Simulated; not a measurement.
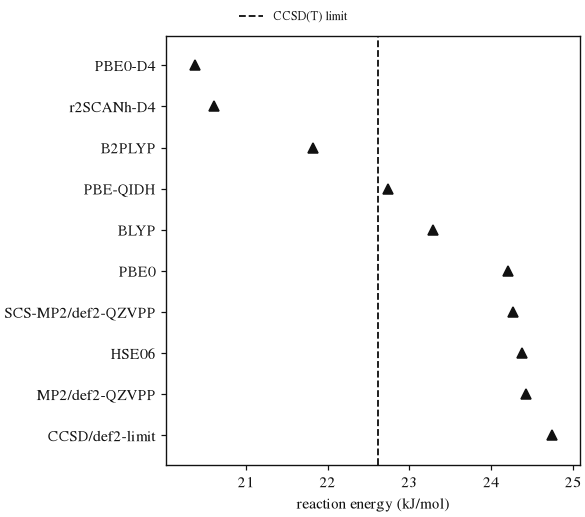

Electronic reaction energy of CH₃IOSi (I[SiH]1CO1) + H₂S₂ (SS) → CH₄OS₂Si (SS[SiH]1CO1) + HI (I) (SMILES in brackets) at several levels (functionals in def2-TZVPP unless a basis is named), isolated molecules at PBE0-D4 triple-zeta geometries, minima by their frequencies, no zero-point or thermal terms. The line is frozen-core CCSD(T) at the basis limit (MP2 extrapolated from triple and quadruple zeta, plus CCSD(T) less MP2 in a smaller set). B2PLYP and PBE-QIDH hold a correlation term that converges slowly with the basis, so part of the distance to the limit is basis error. No dispersion term is added to B2PLYP, PBE-QIDH, BLYP, PBE0 and HSE06. The distance of SCS-MP2/def2-QZVPP and MP2/def2-QZVPP to the limit includes basis error. Core potentials past Kr. The limit lies 5.8 kJ/mol from CCSD(T)/def2-TZVPP, so the line itself is uncertain by a part of that.

Question: Which level comes closest to the line (CCSD(T) limit), and which misses most?

Answer: Closest PBE-QIDH (22.7 kJ/mol), against 22.6 kJ/mol; farthest PBE0-D4 (20.4 kJ/mol).

Question: Give the values.

Answer:
```
             level  kJ/mol  less CCSD(T) limit
           PBE0-D4    20.4                −2.2
        r2SCANh-D4    20.6                −2.0
            B2PLYP    21.8                −0.8
          PBE-QIDH    22.7                 0.1
              BLYP    23.3                 0.7
              PBE0    24.2                 1.6
SCS-MP2/def2-QZVPP    24.3                 1.6
             HSE06    24.4                 1.8
    MP2/def2-QZVPP    24.4                 1.8
   CCSD/def2-limit    24.7                 2.1
     CCSD(T) limit    22.6                 0.0
```

Caveats: outer-core shells are correlated without core-valence functions, which makes the correlated values less sure; spin-orbit coupling is left out, and with I it can shift these values; one conformer of each flexible molecule.
